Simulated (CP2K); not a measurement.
# C4H5F (SMILES C=C/C=C\F) at IPEA1-xTB

What is the energy difference between two shapes of C4H5F at IPEA1-xTB? 

Program for the calculation: CP2K 2026.2.

2 further runs of the same task are left out: 1 that didn't finish, 1 set aside as unsound or not needed.

## (1) Starting point

C4H5F: 10 atoms, total charge 0, spin state singlet. SMILES: `C=C/C=C\F`. Geometry: relaxed at GFN2-xTB. This is one conformer, not always the lowest.

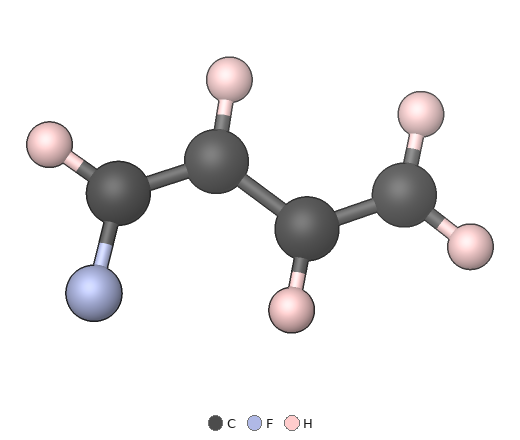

The structure, seen from a chosen angle (carbon dark grey, fluorine light blue, hydrogen pink).

## (2) Energy and gradient at IPEA1-xTB

run.inp reads:

```
&GLOBAL
  PROJECT_NAME run
  RUN_TYPE ENERGY_FORCE
  PRINT_LEVEL MEDIUM
&END GLOBAL

&FORCE_EVAL
  METHOD QS
  &DFT
    &QS
      METHOD XTB
      EPS_DEFAULT 1.0E-10
      &XTB
        GFN_TYPE TBLITE
        &TBLITE
          METHOD IPEA1
        &END TBLITE
        CHECK_ATOMIC_CHARGES F
      &END XTB
    &END QS
    &POISSON
      PERIODIC NONE
      POISSON_SOLVER ANALYTIC
    &END POISSON
    &SCF
      SCF_GUESS ATOMIC
      EPS_SCF 1.0E-07
      MAX_SCF 150
      ADDED_MOS 2
      &DIAGONALIZATION
        ALGORITHM STANDARD
      &END DIAGONALIZATION
      &MIXING
        METHOD DIRECT_P_MIXING
        ALPHA 0.4
      &END MIXING
    &END SCF
    &PRINT
      &MOMENTS
        PERIODIC F
        REFERENCE COM
        MAX_MOMENT 1
      &END MOMENTS
      &MO ON
        ENERGIES T
        OCCUPATION_NUMBERS T
        NDIGITS 6
        &EACH
          QS_SCF 0
        &END EACH
        ADD_LAST NUMERIC
      &END MO
      &HIRSHFELD OFF
      &END HIRSHFELD
    &END PRINT
  &END DFT
  &SUBSYS
    &CELL
      ABC 15.3 12.6 11.9
      PERIODIC NONE
    &END CELL
    &COORD
      C     -1.816960    -0.209680     0.261110
      C     -0.573580    -0.416470    -0.158510
      C      0.533460     0.447480     0.184550
      C      1.785730     0.260920    -0.219190
      F      2.145500    -0.772150    -0.998720
      H     -2.068190     0.628500     0.890640
      H     -2.623890    -0.868540    -0.006360
      H     -0.338030    -1.262580    -0.789510
      H      0.327500     1.301960     0.811440
      H      2.628470     0.890560     0.024550
    &END COORD
    &TOPOLOGY
      &CENTER_COORDINATES
      &END CENTER_COORDINATES
    &END TOPOLOGY
  &END SUBSYS
  &PRINT
    &FORCES ON
    &END FORCES
  &END PRINT
&END FORCE_EVAL
```

On the command line:

```bash
OMP_NUM_THREADS=1 cp2k.psmp -i run.inp -o run.out
```

The program printed:

```text
CP2K| version string:                                       CP2K version 2026.2
[...]
 GLOBAL| Method name                                                        CP2K
[...]
 GLOBAL| Run type                                                   ENERGY_FORCE
[...]
                             - Atoms:                                         10
[...]
                             - Spherical basis functions:                     35
[...]
 Number of electrons:                                                         28
[...]
  *** SCF run converged in    15 steps ***
[...]
  Fermi energy:                                                -0.27408111687929
[...]
 TB_DIPOLE| Moment [Debye]         -0.58536609       1.11449885       0.88623248
 TB_DIPOLE| Derivative [a.u.]       0.00000000       0.00000000       0.00000000
[...]
 ENERGY| Total FORCE_EVAL ( QS ) energy [hartree]            -17.781666600377026
 FORCES| Atomic forces [hartree/bohr]
 FORCES|   Atom     x               y               z               |f|
 FORCES|      1  1.59079964E-03 -1.26353078E-04 -2.79961022E-04   1.62018109E-03
 FORCES|      2  3.16371667E-03  7.43017414E-04 -2.10034441E-04   3.25657681E-03
 FORCES|      3  2.99356143E-03 -4.69125418E-03 -3.95021474E-03   6.82447598E-03
 FORCES|      4  3.58525458E-03  1.92131614E-03  8.05514612E-04   4.14660824E-03
 FORCES|      5 -2.32597142E-03  2.14431884E-03  1.84000034E-03   3.65976059E-03
 FORCES|      6 -3.46424568E-03  2.53717313E-03  2.47674630E-03   4.95706746E-03
 FORCES|      7 -5.17327264E-03 -2.15631072E-03 -4.17187286E-04   5.62018425E-03
 FORCES|      8 -2.49845313E-04 -2.01282168E-03 -1.28427621E-03   2.40067473E-03
 FORCES|      9 -4.30218338E-05  2.52492294E-03  1.68731089E-03   3.03712113E-03
 FORCES|     10 -7.69754314E-05 -8.84008801E-04 -6.67898432E-04   1.11062374E-03
 FORCES| Sum    -9.96517322E-17  7.06899816E-17 -1.36609474E-17
 FORCES| Total atomic force                                       1.22939671E-16
[...]
```

Wall time 0.24 s (1 thread of Arm Neoverse V2, shared host).

## (3) The distorted shape

job.inp reads:

```
&FORCE_EVAL
  METHOD QUICKSTEP
  &DFT
    # Quickstep
    &QS
      METHOD XTB
      EPS_DEFAULT 1.0E-10
      &XTB
        GFN_TYPE TBLITE
        &TBLITE
          METHOD IPEA1
        &END TBLITE
        CHECK_ATOMIC_CHARGES F
      &END XTB
    &END QS
    # isolated system
    &POISSON
      PERIODIC NONE
      POISSON_SOLVER ANALYTIC
    &END POISSON
    &SCF
      SCF_GUESS ATOMIC
      EPS_SCF 1.0E-07
      MAX_SCF 150
      ADDED_MOS 2
      &DIAGONALIZATION
        ALGORITHM STANDARD
      &END DIAGONALIZATION
      &MIXING
        METHOD DIRECT_P_MIXING
        ALPHA 0.4
      &END MIXING
    &END SCF
    &PRINT
      &MOMENTS
        PERIODIC F
        REFERENCE COM
        MAX_MOMENT 1
      &END MOMENTS
      &MO ON
        ENERGIES T
        OCCUPATION_NUMBERS T
        NDIGITS 6
        &EACH
          QS_SCF 0
        &END EACH
        ADD_LAST NUMERIC
      &END MO
      &HIRSHFELD OFF
      &END HIRSHFELD
    &END PRINT
  &END DFT
  &SUBSYS
    # vacuum box
    &CELL
      ABC 15.2 12.6 12
      PERIODIC NONE
    &END CELL
    &COORD
      C     -1.823158    -0.346391     0.234145
      C     -0.525142    -0.580889    -0.047023
      C      0.713818     0.519300     0.214577
      C      1.727533     0.341217    -0.210699
      F      2.111752    -0.772861    -1.050098
      H     -2.046685     0.691824     0.904137
      H     -2.602413    -0.963058    -0.007255
      H     -0.364257    -1.232319    -0.902950
      H      0.321068     1.379415     0.840298
      H      2.590121     0.935263    -0.056122
    &END COORD
    &TOPOLOGY
      &CENTER_COORDINATES
      &END CENTER_COORDINATES
    &END TOPOLOGY
  &END SUBSYS
  # extra output
  &PRINT
    &FORCES ON
    &END FORCES
  &END PRINT
&END FORCE_EVAL

&GLOBAL
  PROJECT job
  RUN_TYPE ENERGY_FORCE
  PRINT_LEVEL MEDIUM
&END GLOBAL
```

On the command line:

```bash
OMP_NUM_THREADS=1 cp2k.psmp -i job.inp -o job.out
```

The program printed:

```text
CP2K| version string:                                       CP2K version 2026.2
[...]
 GLOBAL| Method name                                                        CP2K
[...]
 GLOBAL| Run type                                                   ENERGY_FORCE
[...]
                             - Atoms:                                         10
[...]
                             - Spherical basis functions:                     35
[...]
 Number of electrons:                                                         28
[...]
  *** SCF run converged in    14 steps ***
[...]
  Fermi energy:                                                -0.26245127906803
[...]
 TB_DIPOLE| Moment [Debye]         -0.98592412       1.50546937       1.15403125
 TB_DIPOLE| Derivative [a.u.]       0.00000000       0.00000000       0.00000000
[...]
 ENERGY| Total FORCE_EVAL ( QS ) energy [hartree]            -17.625137280456119
 FORCES| Atomic forces [hartree/bohr]
 FORCES|   Atom     x               y               z               |f|
 FORCES|      1  7.69819322E-02  1.15327417E-01  6.80794516E-02   1.54471495E-01
 FORCES|      2  9.86528148E-03  7.29715990E-02 -1.81913020E-02   7.58492024E-02
 FORCES|      3 -5.88058996E-01  2.50734981E-02  2.05161918E-01   6.23324535E-01
 FORCES|      4  4.87766268E-01 -1.05993684E-01 -2.16255950E-01   5.43982747E-01
 FORCES|      5 -1.34817140E-02  3.09111960E-02  2.67596035E-02   4.30503778E-02
 FORCES|      6  6.83679721E-03 -8.27999890E-02 -4.43286588E-02   9.41679880E-02
 FORCES|      7 -4.38148282E-02 -2.94438615E-02 -1.24147332E-02   5.42291965E-02
 FORCES|      8  1.39003359E-02 -9.92469612E-03  1.61689022E-02   2.35191907E-02
 FORCES|      9  2.07287024E-02 -2.88284593E-02 -1.99366585E-02   4.07213644E-02
 FORCES|     10  2.92762211E-02  1.27069800E-02 -5.04257338E-03   3.23108652E-02
 FORCES| Sum     1.04083409E-16 -4.19803081E-16 -2.53269627E-16
 FORCES| Total atomic force                                       5.01212018E-16
[...]
```

It took 0.24 s on 1 thread of Arm Neoverse V2, shared host.

## (4) Results

Level: IPEA1-xTB.

| quantity | value |
| --- | --- |
| first shape: total energy | -17.78167 Eh |
| first shape: dipole moment (from atomic charges alone) | 1.54 D |
| first shape: HOMO energy | -11.09 eV |
| first shape: LUMO energy | -6.56 eV |
| first shape: HOMO–LUMO gap | 4.53 eV |
| first shape: largest force on an atom | 0.351 eV/Å |
| distorted shape: total energy | -17.62514 Eh |
| distorted shape: dipole moment (from atomic charges alone) | 2.14 D |
| distorted shape: HOMO energy | -11.80 eV |
| distorted shape: LUMO energy | -6.25 eV |
| distorted shape: HOMO–LUMO gap | 5.55 eV |
| distorted shape: largest force on an atom | 32.053 eV/Å |
| energy change with the atoms displaced | 4.259 eV |

With the atoms displaced the energy rises by 4.26 eV (411 kJ/mol). The first shape isn't relaxed at this level, so the change isn't measured from a minimum. The largest force (first shape) is 0.35 eV/Å: the shape isn't a stationary point for this species at this level. The dipole (first shape) comes from point charges on the atoms alone, without atomic dipoles, so it is partial. The dipole (distorted shape) comes from point charges on the atoms alone, without atomic dipoles, so it is partial.
